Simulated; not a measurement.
# PtBr₂: crystal structure

PtBr₂, tetragonal, space group P4₂/mnm (No. 136); a = 6.759 Å and c = 3.592 Å. Cell and atoms were relaxed with LDA.

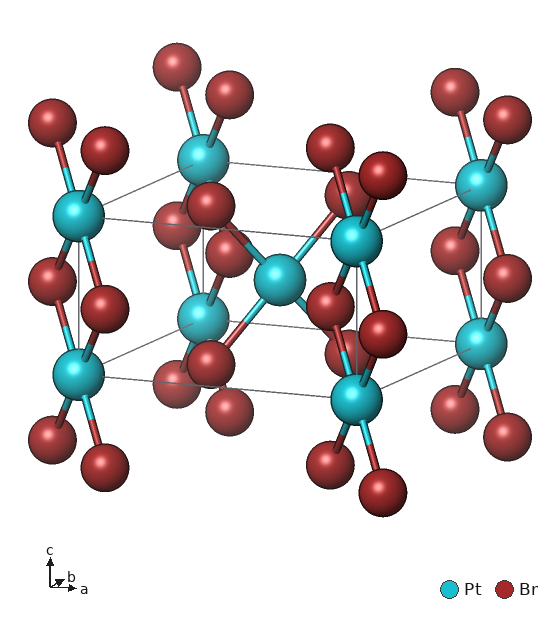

The frame is the conventional cell. Atoms beyond the cell are drawn where they complete the neighbours of those inside.

Each Pt has four Br neighbours, 2.43 Å away, in a flat square. Each Br is bound to two Pt. The bonds drawn link the atoms into chains.

With 2 formula units in a cell of 164.1 Å³ the density is 7.18 g/cm³. The structure was constructed for the calculation and doesn't come from an experiment.

Cost of the run (cell relaxation, LDA, PtBr2, 6 atoms, k-mesh 4×4×8, cutoff 420 eV): 6.4 s of wall time on 4 threads of Intel Xeon Platinum 8488C (Sapphire Rapids), shared host.
